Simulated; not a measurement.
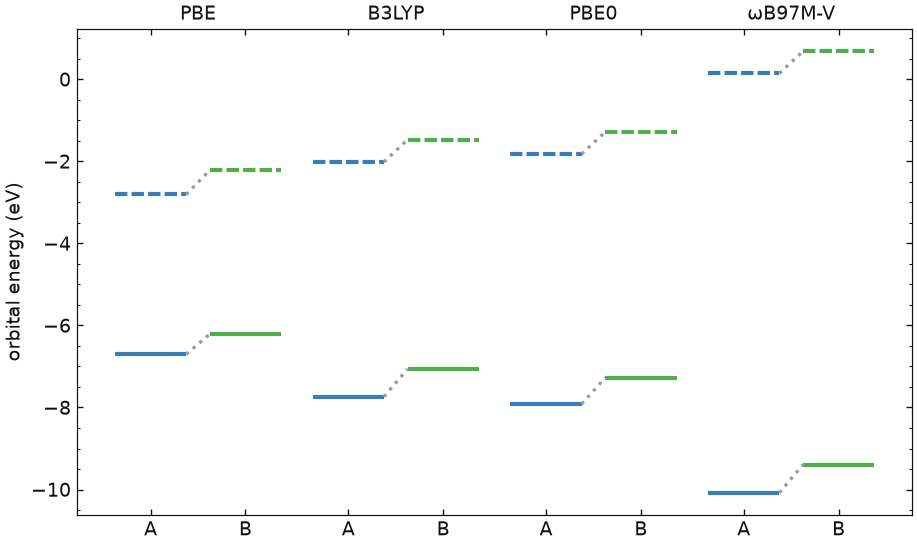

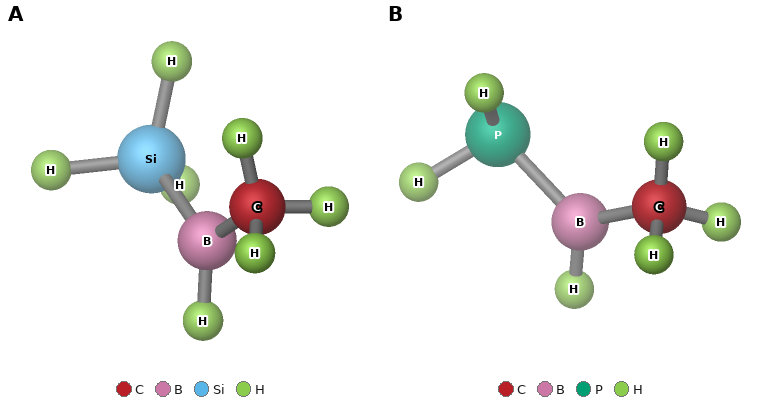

One change: A, CH₇BSi (SMILES CB[SiH3]), becomes B, CH₆BP (SMILES CBP). SiH₃ on B is replaced by PH₂. HOMO (solid) and LUMO (dashed) computed in def2-TZVPP at PBE0-D4/def2-TZVP geometries, both minima by their frequencies, gas phase. Empty levels above zero depend strongly on the basis.

What does the change do to HOMO and LUMO?

Answer. PBE: the HOMO rises by 0.50 eV, the LUMO rises by 0.60 eV, and the separation goes from 3.89 to 3.99 eV. B3LYP: the HOMO rises by 0.67 eV, the LUMO rises by 0.55 eV, and the separation goes from 5.72 to 5.59 eV. PBE0: the HOMO rises by 0.64 eV, the LUMO rises by 0.54 eV, and the separation goes from 6.09 to 5.99 eV. ωB97M-V: the HOMO rises by 0.69 eV, the LUMO rises by 0.54 eV, and the separation goes from 10.22 to 10.07 eV.

Do the functionals agree on the effect?

Answer. They agree on the direction for both levels; the HOMO shift lies between 0.50 and 0.69 eV and the LUMO shift between 0.54 and 0.60 eV, while the separations themselves differ by up to 6.3 eV between functionals.
